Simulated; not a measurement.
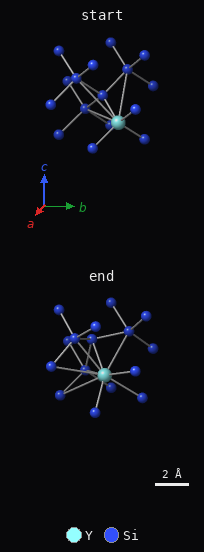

The structure of a defect cell of composition Y2Si62 before (top) and after (bottom) a relaxation, at one scale.

Style: ball-and-stick. Shown: the atoms within 4.2 Å of the atom that moves most (axes of the cell of the calculation (origin shifted)), slightly off an axis.

Computed with DFT, PBEsol, PAW, plane waves. Settings: plane-wave cutoff 420 eV; k-point mesh 1 × 1 × 1; mesh shifted by (0.25, 0.25, 0.25); collinear spin; atoms relaxed in a fixed cell; force threshold 0.03 eV/Å; at most 80 steps.

**Summarise the run.**

The atom that moves furthest is a Si atom (1.44 Å along [−1 −1 1]). By element the largest moves are Si 1.44 Å, Y 1.08 Å. The cell doesn't change. Some distances before and after: Si–Si 3.810 → 2.791 Å, Si–Si 3.904 → 2.910 Å, Si–Si 3.857 → 2.870 Å, Si–Y 4.460 → 3.608 Å. Among the angles between lasting bonds that change: Y–Si–Si 110.2° → 71.0°, Si–Si–Si 110.3° → 71.5°, Si–Y–Si 111.6° → 150.0°. Over 17 geometry steps the energy falls by 9.173 eV per cell of the calculation. Largest force component: 4.6 eV/Å at the start, 0.022 eV/Å at the end. The program noted that the starting moments weren't kept.

Cost: the PBEsol relaxation behind this (64 atoms in its input) took 48 s on one NVIDIA GB300 GPU, with 8 threads of Arm Neoverse V2. Launch command: `dft run in.yaml --threads 8 --pin off --max-ram 118750MiB --runs-dir r --events-out ev --progress --plain --backend cuda --devices 0,`. The host was shared with other jobs. The program was a development build.
